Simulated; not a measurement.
SiAsH6: several calculations on one system

### Relaxation

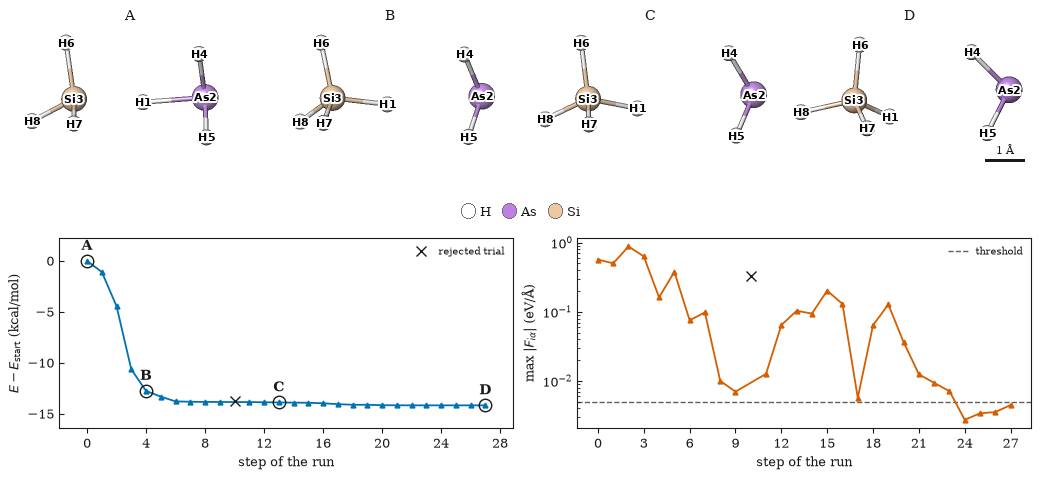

Frames of a relaxation of SiAsH6 (multiplicity 2) (started from a transition state, displaced along its imaginary mode), marked on the history of the run. A ball-and-stick model, seen face on.

Level of theory: UKS PBE0-D4/def2-TZVP. Set-up: force threshold 0.005 eV/Å; at most 200 steps.

What happens along the run?

Answer. H1 moves most after the best rigid fit: 1.18 Å. By element the largest moves are H 1.18 Å, As 0.80 Å, Si 0.13 Å. Some distances before and after: H1–As2 1.638 → 3.452 Å, As2–Si3 3.457 → 4.071 Å, H1–Si3 1.879 → 1.485 Å, Si3–H8 1.522 → 1.485 Å. New bonds form, among them: H1–Si3 (1.88 → 1.49 Å). Bonds break, among them: H1–As2 (1.64 → 3.45 Å). The energy falls by 14.2 kcal/mol in 26 accepted moves (27 points after the start). Largest force component: 0.57 eV/Å at the start, 0.0045 eV/Å at the end. The line search rejected the trial step at point 10 of the run, counted from 0. Cost: 61 s on 4 threads of Arm Neoverse V1, with other jobs on the host. From step 0 to 4: H1 moves most (0.47 Å), energy −12.8 kcal/mol. From step 4 to 13: H1 moves most (0.52 Å), energy −1.13 kcal/mol. From step 13 to 27: H1 moves most (0.56 Å), energy −0.29 kcal/mol.

| step | E − E(0), kcal/mol | largest force component, eV/Å | note |
| --- | --- | --- | --- |
| 0 | 0.00 | 0.5706 |  |
| 1 | -1.08 | 0.5023 |  |
| 2 | -4.44 | 0.8816 |  |
| 3 | -10.63 | 0.6333 |  |
| 4 | -12.75 | 0.1618 |  |
| 5 | -13.31 | 0.3786 |  |
| 6 | -13.78 | 0.0755 |  |
| 7 | -13.82 | 0.0980 |  |
| 8 | -13.83 | 0.0100 |  |
| 9 | -13.84 | 0.0070 |  |
| 10 | -13.71 | 0.3324 | rejected |
| 11 | -13.85 | 0.0127 |  |
| 12 | -13.87 | 0.0643 |  |
| 13 | -13.88 | 0.1035 |  |
| 14 | -13.90 | 0.0943 |  |
| 15 | -13.91 | 0.2022 |  |
| 16 | -13.96 | 0.1299 |  |
| 17 | -14.05 | 0.0057 |  |
| 18 | -14.11 | 0.0641 |  |
| 19 | -14.11 | 0.1277 |  |
| 20 | -14.15 | 0.0363 |  |
| 21 | -14.16 | 0.0125 |  |
| 22 | -14.17 | 0.0094 |  |
| 23 | -14.17 | 0.0071 |  |
| 24 | -14.17 | 0.0027 |  |
| 25 | -14.17 | 0.0034 |  |
| 26 | -14.17 | 0.0035 |  |
| 27 | -14.17 | 0.0045 |  |

### Relaxation

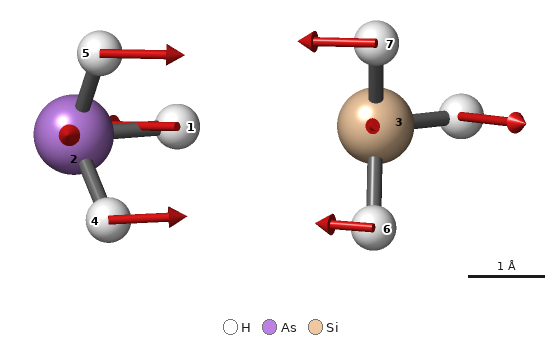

A relaxation of SiAsH6 (multiplicity 2) (started from a transition state, displaced along its imaginary mode). The starting structure is drawn; red arrows show the displacements, 5 times their true length. The two geometries are superimposed by the best rigid fit.

A ball-and-stick model, seen at a tilt.

Level of theory: UKS PBE0-D4/def2-TZVP.

The input:
```yaml
crystal:
  periodic: [false, false, false]
  atoms:
    - {symbol: H, position_ang: [-0.941113, -0.157616, -0.709030]}
    - {symbol: As, position_ang: [-1.908711, 0.927560, -1.121069]}
    - {symbol: Si, position_ang: [1.135501, -1.106402, 0.565742]}
    - {symbol: H, position_ang: [-1.919017, 1.536295, 0.284705]}
    - {symbol: H, position_ang: [-0.769510, 1.853264, -1.568115]}
    - {symbol: H, position_ang: [0.547999, -0.584126, 1.845664]}
    - {symbol: H, position_ang: [2.014288, -0.072080, -0.062268]}
    - {symbol: H, position_ang: [1.840564, -2.396894, 0.764272]}
basis:
  gaussian: {orbitals: def2-TZVP}
magnetization: {spin_polarized: true, initial_magnetization: 1}
hamiltonian: {xc: pbe0, dispersion: d4}
relax: {f_tol: 0.005, max_steps: 200}
```

Command:
```bash
dft run in.yaml --threads 4 --pin off --events-out ev --progress --plain --max-ram 9574MiB
```

Which element moves most?

Answer. Hydrogen: up to 0.29 Å, against 0.14 Å for arsenic.

Describe the change and its energy.

Answer. After 14 accepted moves (16 points after the start) the energy has fallen by 0.35 kcal/mol. The largest force component goes from 0.52 to 0.0038 eV/Å. The line search rejected the trial steps at points 5, 6 of the run, counted from 0. The forces were under the threshold at step 11 (counted from 0), but the run went on from there. The largest move after the best rigid fit is that of H8, 0.29 Å. Largest moves by element: H 0.29 Å, As 0.14 Å, Si 0.04 Å. Some distances before and after: H1–As2 1.511 → 1.528 Å, Si3–H6 1.502 → 1.486 Å, As2–H4 1.532 → 1.522 Å. The run took 38 s on 4 threads of Arm Neoverse V1 (shared host).

Limits of the set-up: the start holds two separate molecules, 2.6 Å apart at their closest, whose relative position is a soft coordinate.

### Reaction

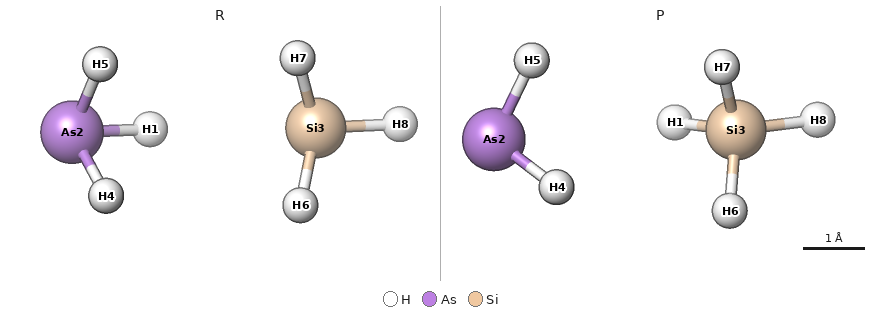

Reactant (R) and product (P) of one elementary step of SiAsH$_{6}$ (multiplicity 2). The picture is a ball-and-stick view, seen at a tilt.

Stationary points at PBE0-D4/def2-TZVP, single-point energies with CCSD(T)/CBS, RPA@PBE, BHLYP-D4, CCSD(T), BLYP-D4, r2SCAN0-D4 (def2-TZVPP where no basis is named). The energies are electronic, without zero-point or thermal terms, and both ends are the minima reached downhill from the saddle, with any fragments still in contact. CCSD(T)/CBS stands for a frozen-core estimate: MP2 correlation extrapolated from def2-TZVPP and def2-QZVPP, CCSD(T) minus MP2 from the smaller set.

R:
```xyz
8

H    -1.1565   -0.2586   -0.8532
As   -1.8917    1.0611   -1.0839
Si    1.1096   -1.1354    0.5469
H    -1.7480    1.4543    0.3793
H    -0.5987    1.7720   -1.4564
H     0.4242   -0.5803    1.7423
H     1.8300   -0.0726   -0.2005
H     2.0311   -2.2404    0.9253
```

P:
```xyz
8

H    -0.2065   -1.3766   -0.5193
As   -2.0731    1.4881   -0.9909
Si    0.8500   -0.9594    0.4378
H    -1.4725    1.5561    0.4115
H    -0.7036    1.7548   -1.6098
H     0.2220   -0.5493    1.7190
H     1.6096    0.1827   -0.1303
H     1.7740   -2.0964    0.6818
```

What is the transition state like, and how high is the barrier?

Answer. Counted by bonded pieces, R holds AsH₃ + SiH₃ and P holds AsH₂ + SiH₄. From R over the saddle to P, a bond forms: H1–Si3 (2.80 → 2.25 → 1.49 Å). A bond breaks: H1–As2 (1.53 → 1.57 → 3.45 Å). The saddle has one imaginary mode, 113i cm⁻¹. With CCSD(T)/CBS the barrier is 0.09 eV from R and 0.82 eV from P, and P lies 0.73 eV below R. By Pauling bond orders of the changing bonds the saddle lies closer to R, the higher end, as Hammond's postulate suggests.

```csv
level,barrier from R (eV),barrier from P (eV),P less R (eV)
CCSD(T)/CBS,0.09,0.82,−0.73
RPA@PBE,0.11,0.84,−0.73
BHLYP-D4,0.07,0.86,−0.80
CCSD(T),0.10,0.83,−0.73
BLYP-D4,−0.03,0.61,−0.64
r2SCAN0-D4,0.03,0.70,−0.67
```

Against CCSD(T)/CBS, CCSD(T) comes closest on the barrier from R (+0.01 eV) and BLYP-D4 misses most (−0.12 eV).

Saddle geometry:

```xyz
8

H    -0.7845   -0.2223   -0.5673
As   -1.8485    0.8268   -1.0522
Si    1.0217   -0.9787    0.5320
H    -1.7774    1.5664    0.2765
H    -0.7606    1.7045   -1.6549
H     0.5166   -0.6359    1.8867
H     1.9671    0.0593    0.0461
H     1.6655   -2.3201    0.5331
```

The saddle point in the same view, with dashed sticks for the bonds that form or break:

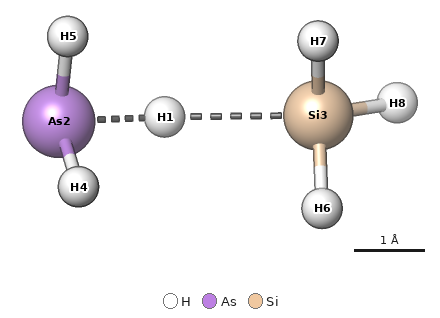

Limits of the set-up: the start holds two separate molecules, 2.8 Å apart at their closest, whose relative position is a soft coordinate.
